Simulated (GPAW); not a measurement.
# Run report: CH2InNS, calculation of the molecule and its ions (part 1 of 2)

System: CH2InNS (InH2(NCS)), SMILES [H][In]([H])[N]=C=S.
Method: revPBE/real-space grid, scalar-relativistic datasets (GPAW 26.7.0).

The geometry comes from this level: GFN2-xTB.

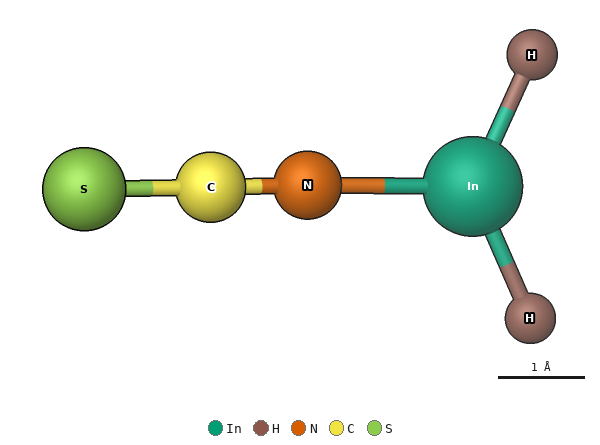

**Figure 1.** The input geometry (ball-and-stick view, seen at a tilt). Sticks mark near contacts. Bond lengths as drawn: C–N 1.20 Å, C–S 1.56 Å, H–In 1.70 Å and In–N 2.02 Å.

The input (run.py)
```python
import numpy as np
from ase import Atoms
from ase.units import Bohr
from gpaw import GPAW

positions_bohr = np.array(
              [[  1.342783,   2.341427,   0.009297],
               [  4.533661,   2.056135,   0.099607],
               [ -0.486548,   4.970055,  -0.053574],
               [ -0.589254,  -0.948094,  -0.047564],
               [ -1.682234,  -2.925806,  -0.018822],
               [ -3.118407,  -5.493698,   0.011055]])
atoms = Atoms(["In", "H", "H", "N", "C", "S"], positions=positions_bohr * Bohr)
atoms.center(vacuum=4.5)

energies = {}
for name, charge, unpaired in [("neutral", 0, 0), ("oxidised", 1, 1)]:
    atoms.set_initial_magnetic_moments([unpaired / len(atoms)] * len(atoms))
    dft = GPAW(mode="fd",
               maxiter=100,
               symmetry="off",
               occupations={"name": "fermi-dirac", "width": 0.0, "fixmagmom": unpaired > 0},
               charge=charge,
               xc="revPBE",
               h=0.25,
               txt="-")
    atoms.calc = dft
    energies[name] = atoms.get_potential_energy()
    print(f'{name:10} {energies[name]:12.5f} eV')

ip = energies["oxidised"] - energies["neutral"]
print(f"Vertical IP = {ip:.3f} eV")
```

Hardware: 1 thread of Arm Neoverse V1, 24 GiB of memory available, shared host.

Command:
```bash
python3 -u run.py | tee run.out
```

Output
```
__  _  _
 | _ |_)|_||  |
 |__||  | ||/\| - 26.7.0

units:  Angstrom and eV
cores:  1
OpenMP: False

Versions:
  Python: 3.12.14
  ASE:    3.29.0
  Numpy:  2.5.5
  Scipy:  1.18.1
  Libxc:  7.0.0

        _gpaw.cpython-312-aarch64-linux-gnu.so

Input parameters:
  mode=FD(),
  charge=0.0,
  h=0.25,
  maxiter=100,
  occupations=Occupations(name='fermi-dirac', width=0.0, fixmagmom=False),
  symmetry=Symmetry(point_group=False, time_reversal=False),
  xc=XC(name='revPBE')

Diagonalizing LCAO Hamiltonian
Converting LCAO to fd mode
          .-------------------------------.
         /|                               |
        / |                               |
       /  |                               |
      /   |                               |
     /    |                               |
    /     |                               |
   /      |                               |
  /       |           H                   |
 *        |            In  H              |
 |        |         N                     |
 |        .-------C-----------------------.
 |       /     S                         /
 |      /                               /
 |     /                               /
 |    /                               /
 |   /                               /
 |  /                               /
 | /                               /
 |/                               /
 *-------------------------------*

Atoms  # Å, Bohr magnetons
|   | symbol |        x |         y |        z |    initial magnetic moments |
|---|--------|----------|-----------|----------|-----------------------------|
| 0 |     In | 6.860760 |  8.646170 | 4.533270 | ( 0.0000,  0.0000,  0.0000) |
| 1 |      H | 8.549300 |  8.495200 | 4.581060 | ( 0.0000,  0.0000,  0.0000) |
| 2 |      H | 5.892720 | 10.037180 | 4.500000 | ( 0.0000,  0.0000,  0.0000) |
| 3 |      N | 5.838370 |  6.905430 | 4.503180 | ( 0.0000,  0.0000,  0.0000) |
| 4 |      C | 5.259990 |  5.858870 | 4.518390 | ( 0.0000,  0.0000,  0.0000) |
| 5 |      S | 4.500000 |  4.500000 | 4.534200 | ( 0.0000,  0.0000,  0.0000) |

Unit cell  # Å
| periodic |         x |         y |        z |   lengths |    angles |
|----------|-----------|-----------|----------|-----------|-----------|
|       no | 13.049300 |  0.000000 | 0.000000 | 13.049300 | 90.000000 |
|       no |  0.000000 | 14.537180 | 0.000000 | 14.537180 | 90.000000 |
|       no |  0.000000 |  0.000000 | 9.081060 |  9.081060 | 90.000000 |

Number of symmetries: 1
Symmetry operations  # r_c * U_cc + t_c -> r_c
|   | kind |            matrix            |
|---|------|------------------------------|
| 0 |  E   |  1, 0, 0,  0, 1, 0,  0, 0, 1 |

BZ-sampling:
  Number of BZ points: 1
  Number of IBZ points: 1

  Monkhorst-Pack size: [1, 1, 1]
  Monkhorst-Pack shift: [0, 0, 0]

K-points  # in reciprocal-cell coordinates
|   |                                coordinates |     weight |
|---|--------------------------------------------|------------|
| 0 | (  0.00000000,   0.00000000,   0.00000000) | 1.00000000 |

Uniform wave function grid shape: (np.int64(51), np.int64(59), np.int64(35))
Spin-components: 1 (collinear spins)
Bands:           22
Projectors:      27
Spin-degeneracy: 2
Datatype:        float64

  Storage: CPU
  Wave functions: 18_535_440 bytes (18_535_440 per core)

Parallelization:
  kpt:    1
  domain: 1
  band:   1

Density:
  Valence electrons: 30.0
  Components: 1
  Grid points: [52 60 36]
  Charge: 0.0  # |e|

Potential:
  Grid points: [52 60 36]

species:
  In:
    name:    Indium
    Z:       49.0
    valence: 13
    core:    36
    charge:  0.0  # [|e|]
    file:    In.revPBE.gz
    compensation charges:
      type: gauss
      rc: 0.36  # [Å]
      lmax: 2
    cutoffs:
      filter: 2.09  # [Å]
      core: 2.48  # [Å]
    projectors
    | kind |    occ | energy [eV] | rcut [Å] |
    |------|--------|-------------|----------|
    |   5s |  2.000 |      -8.129 |    1.185 |
    |   5p |  1.000 |      -2.456 |    1.244 |
    |   4d | 10.000 |     -18.611 |    1.148 |
    |    s |        |      19.083 |    1.185 |
    |    p |        |      24.755 |    1.244 |
    |    d |        |       8.601 |    1.148 |

    Using partial waves for In as LCAO basis

  H:
    name:    Hydrogen
    Z:       1.0
    valence: 1
    core:    0
    charge:  0.0  # [|e|]
    file:    H.revPBE.gz
    compensation charges:
      type: gauss
      rc: 0.15  # [Å]
      lmax: 2
    cutoffs:
      filter: 0.85  # [Å]
      core: 0.53  # [Å]
    projectors
    | kind |    occ | energy [eV] | rcut [Å] |
    |------|--------|-------------|----------|
    |   1s |  1.000 |      -6.547 |    0.476 |
    |    s |        |      20.664 |    0.476 |
    |    p |        |       0.000 |    0.476 |

    Using partial waves for H as LCAO basis

  N:
    name:    Nitrogen
    Z:       7.0
    valence: 5
    core:    2
    charge:  0.0  # [|e|]
    file:    N.revPBE.gz
    compensation charges:
      type: gauss
      rc: 0.18  # [Å]
      lmax: 2
    cutoffs:
      filter: 1.11  # [Å]
      core: 0.96  # [Å]
    projectors
    | kind |    occ | energy [eV] | rcut [Å] |
    |------|--------|-------------|----------|
    |   2s |  2.000 |     -18.619 |    0.603 |
    |   2p |  3.000 |      -7.035 |    0.529 |
    |    s |        |       8.592 |    0.603 |
    |    p |        |      20.177 |    0.529 |
    |    d |        |       0.000 |    0.577 |

    Using partial waves for N as LCAO basis

  C:
    name:    Carbon
    Z:       6.0
    valence: 4
    core:    2
    charge:  0.0  # [|e|]
    file:    C.revPBE.gz
    compensation charges:
      type: gauss
      rc: 0.20  # [Å]
      lmax: 2
    cutoffs:
      filter: 1.14  # [Å]
      core: 1.14  # [Å]
    projectors
    | kind |    occ | energy [eV] | rcut [Å] |
    |------|--------|-------------|----------|
    |   2s |  2.000 |     -13.783 |    0.635 |
    |   2p |  2.000 |      -5.237 |    0.635 |
    |    s |        |      13.429 |    0.635 |
    |    p |        |      21.974 |    0.635 |
    |    d |        |       0.000 |    0.635 |

    Using partial waves for C as LCAO basis

  S:
    name:    Sulfur
    Z:       16.0
    valence: 6
    core:    10
    charge:  0.0  # [|e|]
    file:    S.revPBE.gz
    compensation charges:
      type: gauss
      rc: 0.24  # [Å]
      lmax: 2
    cutoffs:
      filter: 1.77  # [Å]
      core: 1.66  # [Å]
    projectors
    | kind |    occ | energy [eV] | rcut [Å] |
    |------|--------|-------------|----------|
    |   3s |  2.000 |     -17.230 |    0.974 |
    |   3p |  4.000 |      -6.978 |    0.979 |
    |    s |        |       9.981 |    0.974 |
    |    p |        |      20.234 |    0.979 |
    |    d |        |       0.000 |    0.900 |

    Using partial waves for S as LCAO basis

Reference energy: -173379.519777  # eV

eigensolver:
  PPCG
  Converge bands: occupied
  niter=2

density mixing:
  MSR1-Mixer
  Pratt-step length: 0.05
  Maximum mixing coefficient: 0.75
  Old densities: 10
  SVD Regularization: 0.005
  Good broyden scale: 1.0
  Trust region scale: 1.0
  Backstep threshold: 4.0
  History deletion threshold: 6.0
  Fourier metric: weight=20.0, sigma=0.015

occupation numbers:
  # Zero width

FastPoissonSolver using
    Stencil: 6*3+1=19 point O(h^6) finite-difference Laplacian
    FFT axes: []
    FST axes: [np.int64(2), np.int64(0), np.int64(1)]

xc functional:
  name: revPBE with 2 nearest neighbor stencil
interpolation: tri-quintic # 5. degree polynomial

Initialization done in: 1.068 s

convergence criteria:
- Maximum [total energy] change in last 3 cyles: 0.0005 eV / valence electron
- Maximum integral of absolute [dens]ity change: 0.0001 electrons / valence electron
- Maximum integral of absolute [eigenst]ate change: 4e-08 eV^2 / valence electron
maximum number of iterations: 100

SCF iterations
|iter     |     time |      energy | eigst |  dens |
|---------|----------|-------------|-------|-------|
|iter:   1| 00:00:02 |  -31.806613 | +0.84 |       |
|iter:   2| 00:00:03 |  -31.170725 | -0.22 | -0.85 |
|iter:   3| 00:00:04 |  -28.542875 | -0.24 | -0.90 |
|iter:   4| 00:00:04 |  -28.438410 | -0.61 | -1.36 |
|iter:   5| 00:00:05 |  -28.439449 | -1.69 | -1.80 |
|iter:   6| 00:00:06 |  -28.440167c| -2.33 | -2.06 |
|iter:   7| 00:00:07 |  -28.440588c| -3.07 | -2.63 |
|iter:   8| 00:00:07 |  -28.440591c| -3.72 | -3.01 |
|iter:   9| 00:00:08 |  -28.440604c| -4.30 | -3.41 |
|iter:  10| 00:00:09 |  -28.440607c| -4.98 | -3.94 |
|iter:  11| 00:00:10 |  -28.440608c| -5.45 | -4.46c|
|iter:  12| 00:00:11 |  -28.440608c| -5.98 | -4.80c|
|iter:  13| 00:00:11 |  -28.440608c| -6.42 | -5.28c|
|iter:  14| 00:00:12 |  -28.440608c| -6.89 | -5.54c|
|iter:  15| 00:00:13 |  -28.440608c| -7.32 | -5.84c|
|iter:  16| 00:00:14 |  -28.440608c| -7.50c| -6.30c|

Converged in 16 steps
SCF loop duration: 12.102 s (0.756 s/step)
Energy contributions relative to reference atoms: (reference = -173379.519777)

Energy contributions:
  Kinetic:          48.684909
  Coulomb:         -51.388850
  Zero:              2.042136
  External:          0.000000
  Xc:              -27.778803
  Entropy:           0.000000
  Spinorbit:         0.000000
  ----------------------------
  Free energy:     -28.440608
  Extrapolated:    -28.440608

dipole moment: (0.409095, 0.706283, 0.007738)  # |e|*Ang
```

The GPAW run behind this (6 atoms in its input) took 39 s (wall time) on one thread of Arm Neoverse V1. The machine was shared with other jobs, which can slow a run.
